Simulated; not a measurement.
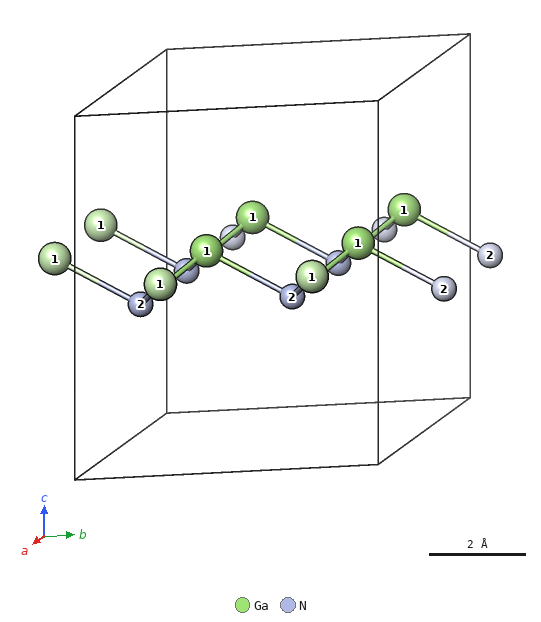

**Figure 1.** The structure as given in the input (ball-and-stick view of the 2 × 2 repeat of the cell, with the vacuum cut short, seen slightly off an axis; neighbours outside the cell are drawn fainter; atoms are numbered from 1 in the order of the input). An atom can appear more than once, as a periodic image. Near neighbours in the periodic cell (some may lie outside the picture): Ga has 3 N at 2.08 Å; N has 3 Ga at 2.08 Å.

GaN: single-point calculation

The run: single-point calculation of GaN (slab, 2 atoms in the cell). Method and program: DFT PBE+D3(BJ), scalar-relativistic, plane waves, PAW, PAW set soft_1, no spin polarisation.

Figures and captions count atoms from 1; the log counts them from 0 in places.

### Input
```yaml
crystal:
  lattice:
    - [3.275, 0.0, 0.0]
    - [-1.6375, 2.8362331974, 0.0]
    - [0.0, 0.0, 28.0]
  atoms:
    - { symbol: Ga, position: [0.3333333333, 0.6666666667, 0.5153035714] }
    - { symbol: "N", position: [0.6666666667, 0.3333333333, 0.4846964286] }
  periodic: [true, true, false]
basis:
  ecutwfc: 420
kpoints:
  mp_grid: { grid: [12, 12, 1] }
hamiltonian:
  xc: pbe
  pseudopotentials: { kind: paw, paw: { folder: soft_1 } }
  dispersion: d3bj
scf:
  occupations: { method: gaussian, width: 0.02 }
output:
  forces: true
  stress: true
  eigenvalues: true
  write_density: true
  write_potential: true
  elf: true
  volumetric_format: npy
```

Launch command:
```bash
dft run input.yaml --threads 1 --pin off --max-ram 3072MiB --backend cpu --events-out ev --progress --plain --runs-dir out
```

### What the program printed
```
Engine: dft, aarch64-unknown-linux-gnu
Pseudopotentials: kind: paw
Pseudopotential: Ga, paw, valence charge 13, recommended cutoff 420 eV (normal), [file]
Pseudopotential: N, paw, valence charge 5, recommended cutoff 420 eV (normal), [file]
Functional definition: PBE
  parameter kappa = 0.804
  parameter beta = 0.06672455060314922
  exchange = pbe_x(kappa = kappa, mu = beta*pi^2/3)
  correlation = pbe_c(beta = beta)
Crystal: 2 atoms, lattice volume = 260.083 Å³
Basis set: ecut = 420 eV, 5169 PW (Γ), exchange–correlation on 48×48×384 points (8 copies of the dense FFT grid, shifted against one another)
Bands: 13, of which v1, the nominal top of the filled ones, is band 9 counted from 1 (8 counted from 0)
Symmetry: 6 space group operations
Space group: P3m1 (ITA 156), of the structure as read, at distance tolerance 6.4e-5 Å
k-points: 19 of 144 (time reversal used)
Non-local potential: Ga, projectors of the file, l = 0: 2, l = 1: 2, l = 2: 3, l = 3: 1
Non-local potential: N, projectors of the file, l = 0: 2, l = 1: 2, l = 2: 1
PAW form: soft (Blöchl's): semilocal exchange-correlation on the pseudo side does not see the compensation charge
PAW one-centre angular grid: Ga, 590 points (default); XC on 64 Gauss nodes
PAW one-centre angular grid: N, 110 points (default); XC on 64 Gauss nodes
Initial density: superposition of atomic densities (neutral atoms: chi_scale 0, normalization atom)
Initial wavefunctions: pseudopotential atomic-orbital guess
Functional: x = pbe(κ = 0.804, μ = 0.2195149727645171), c = pbe(β = 0.06672455060314922)
SCF iter   1: F=—  HF=-4168.066508 eV  |F-HF|=—  |Δ(HF+E_count)|=         —  Δρ=4.85e-2  dr2=1.42e1  ethr=3.10e-3  ⟨swp⟩=7.9  Hψ=1810  notcnv=0
preconditioner: auto → none  [insulator: Δε(μ)=2.374 eV  Ē_g=15.456 eV  σ=0.020 eV  W_gap=1.00  n_scr=14 (ndim 8)  ℏωp=9.8 eV  f_vac=0.807  D(μ)=0.00/eV (n_scr^D=0)  ε∞_Penn≈1.4]
SCF iter   2: F=—  HF=-4180.470479 eV  |F-HF|=—  |Δ(HF+E_count)|=    1.24e1  Δρ=1.17e-1  dr2=3.17e2  ethr=3.10e-3  ⟨swp⟩=7.9  Hψ=1107  notcnv=0  defer=6  recentre
preconditioner: auto → LDOS  [insulator: Δε(μ)=0.035 eV  Ē_g=12.870 eV  σ=0.020 eV  W_gap=0.62  n_scr=14 (ndim 8)  ℏωp=9.8 eV  f_vac=0.824  D(μ)=2.75/eV (n_scr^D=12)  ε∞_Penn≈1.6  β→1.0]
SCF iter   3: F=—  HF=-4166.397286 eV  |F-HF|=—  |Δ(HF+E_count)|=    1.41e1  Δρ=2.53e-2  dr2=4.48e0  ethr=3.10e-3  ⟨swp⟩=4.2  Hψ=951  notcnv=0  defer=3
SCF iter   4: F=—  HF=-4165.761179 eV  |F-HF|=—  |Δ(HF+E_count)|=   6.36e-1  Δρ=4.78e-3  dr2=1.24e-1  ethr=3.10e-3  ⟨swp⟩=4.9  Hψ=731  notcnv=0  defer=1
SCF iter   5: F=—  HF=-4165.733799 eV  |F-HF|=—  |Δ(HF+E_count)|=   2.74e-2  Δρ=2.64e-3  dr2=1.43e-1  ethr=6.89e-4  ⟨swp⟩=5.1  Hψ=826  notcnv=0
SCF iter   6: F=—  HF=-4165.723463 eV  |F-HF|=—  |Δ(HF+E_count)|=   1.03e-2  Δρ=9.71e-4  dr2=5.98e-2  ethr=6.89e-4  ⟨swp⟩=2.7  Hψ=397  notcnv=0
SCF iter   7: F=—  HF=-4165.715499 eV  |F-HF|=—  |Δ(HF+E_count)|=   7.96e-3  Δρ=8.74e-4  dr2=4.47e-2  ethr=3.32e-4  ⟨swp⟩=3.7  Hψ=371  notcnv=0
SCF iter   8: F=—  HF=-4165.706464 eV  |F-HF|=—  |Δ(HF+E_count)|=   9.03e-3  Δρ=6.26e-4  dr2=2.55e-2  ethr=2.48e-4  ⟨swp⟩=3.9  Hψ=368  notcnv=0
SCF iter   9: F=—  HF=-4165.696081 eV  |F-HF|=—  |Δ(HF+E_count)|=   1.04e-2  Δρ=3.06e-4  dr2=4.49e-3  ethr=1.41e-4  ⟨swp⟩=4.7  Hψ=577  notcnv=0
SCF iter  10: F=—  HF=-4165.695202 eV  |F-HF|=—  |Δ(HF+E_count)|=   8.79e-4  Δρ=8.02e-5  dr2=3.46e-5  ethr=2.50e-5  ⟨swp⟩=5.2  Hψ=513  notcnv=0
SCF iter  11: F=—  HF=-4165.695188 eV  |F-HF|=—  |Δ(HF+E_count)|=   1.36e-5  Δρ=3.44e-5  dr2=5.18e-6  ethr=1.92e-7  ⟨swp⟩=2.2  Hψ=514  notcnv=0
SCF iter  12: F=—  HF=-4165.695188 eV  |F-HF|=—  |Δ(HF+E_count)|=   8.09e-7  Δρ=1.66e-5  dr2=1.33e-6  ethr=2.88e-8  ⟨swp⟩=3.7  Hψ=541  notcnv=0
SCF iter  13: F=-4165.695188 eV  HF=-4165.695188 eV  |F-HF|=3.01e-9  |Δ(HF+E_count)|=   2.55e-8  Δρ=2.33e-6  dr2=1.46e-8  ethr=5.56e-10  ⟨swp⟩=15.8  Hψ=2892  notcnv=0
SCF 1 converged in 13 iterations: F = -4165.695188 eV  dr2 = 1.46e-8
  greatest PAW one-centre occupation: 0.995 electrons in one spin orbital (limit 2), on the Ga atom at site 0 (counted from 0), in its partial waves of l = 2
```

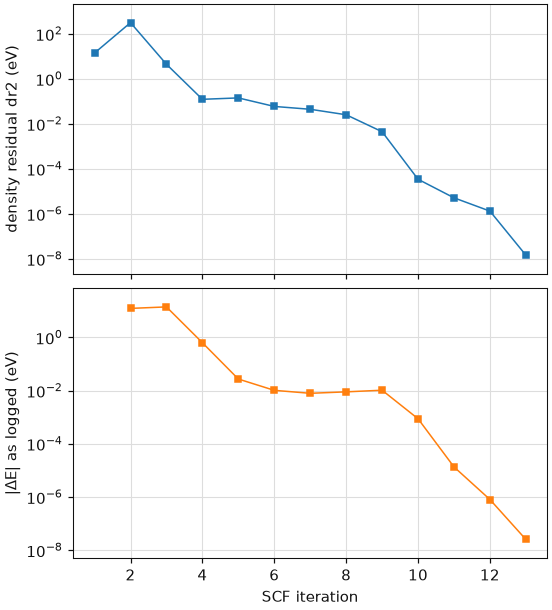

**Figure 2.** Convergence of the self-consistent field: density residual dr2 and size of the energy change against the SCF iteration. The residual comes down, with one marked jump up, by a factor of about 20, at step 2.

```
WARN: The input density's exchange-correlation potential varies sharply where the density is thin. Do not read a vacuum level from v_tot or v_xc, or from such a field of the output density. On a cell that repeats whose density bears no net charge and no dipole along the vacuum's axis use v_es (v_loc + v_h of the components); under efield.dipole_correction with no amplitude use v_es + v_field, which holds any external_charges[].barrier, or the levels of the report's work_function block, which leave it out; under a non-zero efield.amplitude the vacuum is tilted and has no level; on a cell that repeats and bears such a dipole with no correction it is tilted too, and efield.dipole_correction with no amplitude gives each side of its ramp a level where efield: is served; in a cell that repeats whose density bears a net charge (total_charge, or a fill off its count) it is curved and has none; of a slab under crystal.periodic whose density bears no net charge use v_es, which has a level on each side, short of where the two are joined; of another it falls or rises all the way out and has none; of a slab beside external_charges read slab_vacuum_level instead, which it has where they leave it neutral. The grid or the basis barely resolves most such structure, and the values can differ between equally converged runs; as a rule a tighter scf.convergence.dr2_threshold does not remove it. Where the density itself ripples (under the LDA too) a higher basis.ecutwfc lessens it. The files hold the spikes' plane waves up to the density's cutoff. Files: v_tot and the like, and their columns of v_z.tsv (output.write_potential); v_xc and the like, and their columns of v_comp_z.tsv (output.write_potential_components); where files of the output density stand in their place, no point of their own thin density is over the threshold below, and this is of outcome.potential() and, of a run that writes arrays (npy), the arrays of these names. Measured: with its Gaussian average of σ = 0.25 Å subtracted twice, the exchange-correlation potential is over 0.1 eV at 3 of the grid points where the equally averaged density (valence and model cores) is under 1e-3 e/Å³, and 0.107 eV at the most among them, at an averaged density of 1.9e-7 e/Å³. See output.write_potential in the manual, Limitations
SCF converged after 13 iterations
Free energy (F): -4165.695188 eV
Harris-Foulkes:  -4165.695188 eV  (|F-HF|=3.01e-9)
Internal energy: -4165.695188 eV  (E = F + TS)
E sigma→0 (E₀):  -4165.695188 eV
Fermi energy:    -4.783854 eV
--- Per-component energies (eV) ---
  E_band       = -270.352605
  E_kinetic    = 229.876339
  E_local      = -21516.161171  (includes V_loc(G=0)·N_el)
  E_nonlocal   = -57.042481
  E_hartree    = 10812.514699
  E_xc         = -118.917229
  E_vxc        = -126.037437  (∫ρ·V_xc dr)
  E_paw        = -2118.504094  (= ΣΔE_a)
  E_vpaw       = -426.010547  (= ΣTr[D̂ρ^β])
  E_aug_tail   = 0.000550  (compensation charges beyond the density's cutoff)
  E_ewald      = 8602.704819
  E_disp       = -0.166622  (pairwise vdW)
  E_smearing   = -0.000000  (= −TS)
  E_closure    = -0.000000  (closes the sum)
  Σ components = -4165.695188   (vs F -4165.695188, Δ=0.00e0)
--- Forces (eV/Å), atoms counted from 1 ---
  atom   1  Ga     0.00000000    -0.00000000    -4.26163252
  atom   2  N      0.00000000     0.00000000     4.26158228
  max |Σ_I F_I| component: 5.02e-5 eV/Å
--- 2D stress c σ (N/m, compression-positive) ---
       -4.585810      -0.000000       0.000000
        0.000000      -4.585810       0.000000
        0.000000       0.000000       0.000000
  P = ½ c Tr σ = -4.5858 N/m
--- Band table (eV; the first three rows and the last of 19) ---
  k-point 0: bands = ["-19.4718", "-18.9757", "-18.9757", "-18.8792", "-18.8792", "-18.4018", "-9.4045", "-5.1124", "-5.1124", "-4.4557", "-2.0923 (-2.0956°)", "-1.3372", "-0.4682"]
  k-point 1: bands = ["-19.4698", "-18.9902", "-18.9738", "-18.8828", "-18.8735", "-18.3154", "-9.3399", "-5.5523", "-5.1962", "-4.3325", "-1.9019 (-1.9072°)", "-1.1709", "-0.2703"]
  k-point 2: bands = ["-19.4738", "-19.0097", "-18.9707", "-18.8919", "-18.8554", "-18.0784", "-9.1937", "-6.3821", "-5.4162", "-4.1405", "-1.4590 (-1.4673°)", "-0.7338", "0.2355"]
  k-point 18: bands = ["-19.5466", "-19.0087", "-18.9701", "-18.8991", "-18.8104", "-16.5804", "-9.9006", "-8.1741", "-6.0430", "-3.4750", "-0.3763", "1.0492", "3.5168"]
  ° read free of the cell's end (the report's vacuum.weakly_bound_levels)
```

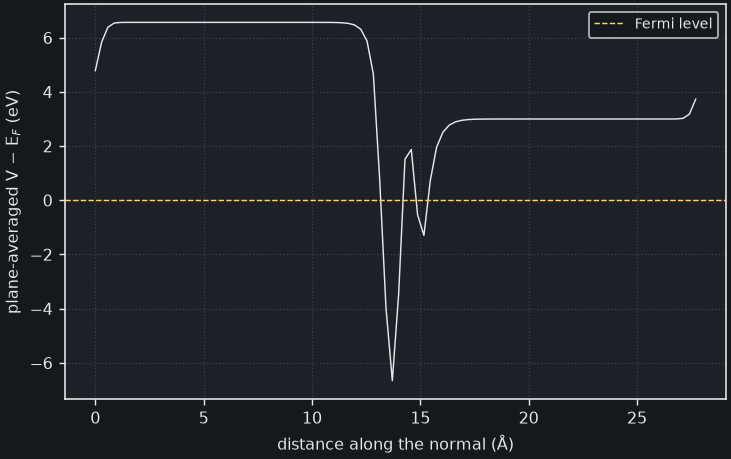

**Figure 3.** Plane average of the electrostatic potential energy of an electron across the cell, from the Fermi level. The vacuum level lies 3.00 eV above the Fermi level on the upper side and 6.57 eV on the lower.

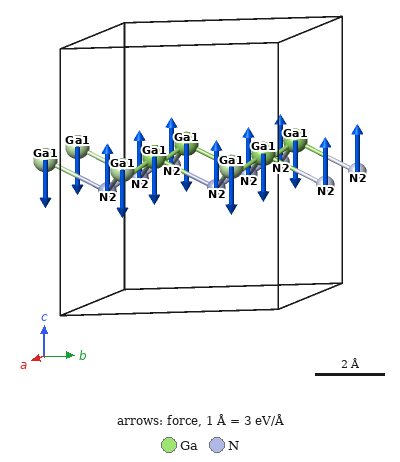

**Figure 4.** Forces on the atoms as blue arrows (ball-and-stick view of the 2 × 2 repeat of the cell, with the vacuum cut short, seen slightly off an axis; neighbours outside the cell are drawn fainter; atoms are numbered from 1 in the order of the input). The largest act on Ga1 (4.26 eV/Å); N2 (4.26 eV/Å). The geometry is not a stationary point of this energy.

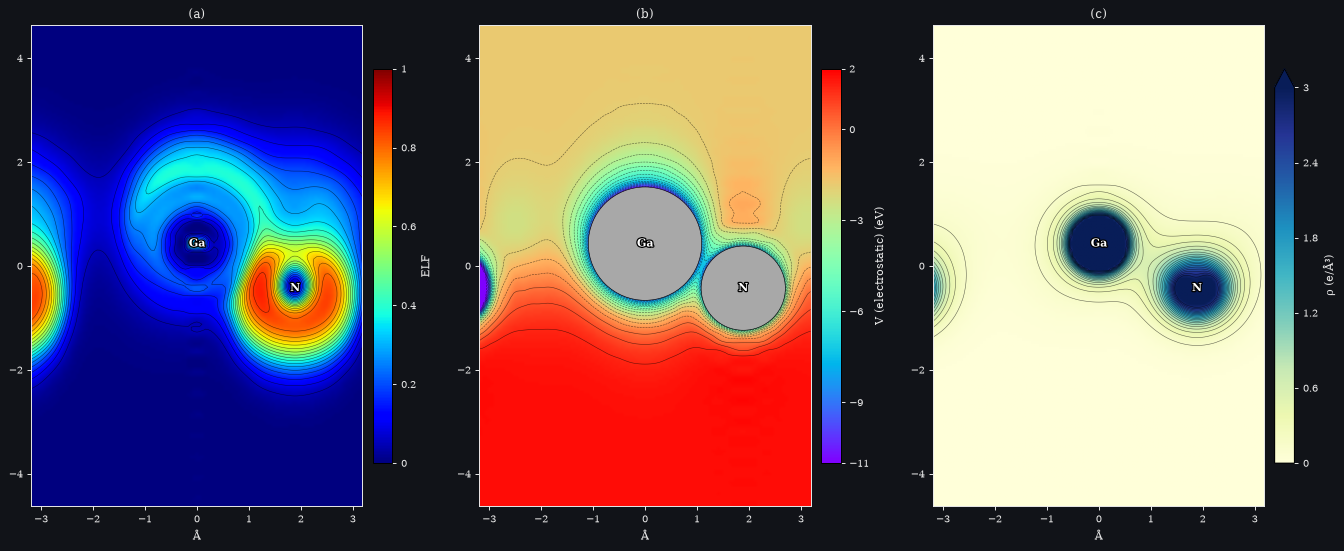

**Figure 5.** (a) ELF; (b) electrostatic potential (local pseudopotential plus Hartree) felt by an electron; (c) valence charge density (pseudo) on the (110) plane of the calculation cell, a cut from vacuum to vacuum. Grey discs, where drawn, cover atomic cores. The section cuts through Ga and N sites. Ga–N (2.08 Å): the density is about 0.58 e/Å³ at the midpoint; the ELF is about 0.45 at the midpoint. The density dies away to nearly zero in the vacuum. In a PAW calculation such maps are meaningful between the atoms, not at the nuclei.

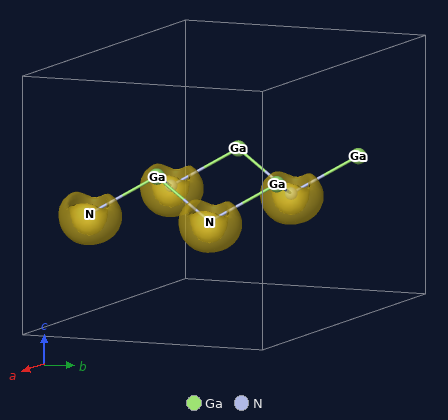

**Figure 6.** Isosurface of the ELF at 0.8 (yellow), seen at an oblique angle. Core shells and regions of very low density are left out. Sticks mark near contacts. Values along the shortest contacts: Ga–N (2.08 Å): the ELF is about 0.45 at the midpoint.

### Summary

- outcome: converged
- electrons treated: 18
- free energy: −4165.6952 eV
- work function, top face: 3.00 eV
- work function, bottom face: 6.57 eV
- Fermi energy: −4.784 eV
- gap on the k-point mesh: 0.66 eV
- work function (upper face): 3.00 eV
- largest force (length of the vector): 4.262 eV/Å
- hardware: 1 thread of Arm Neoverse V2, 24 GiB of memory available, shared host
- wall time: 9.6 s
- peak memory: 0.42 GiB

### Remarks

Warnings of the run: the exchange-correlation potential is rough where the density is thin.
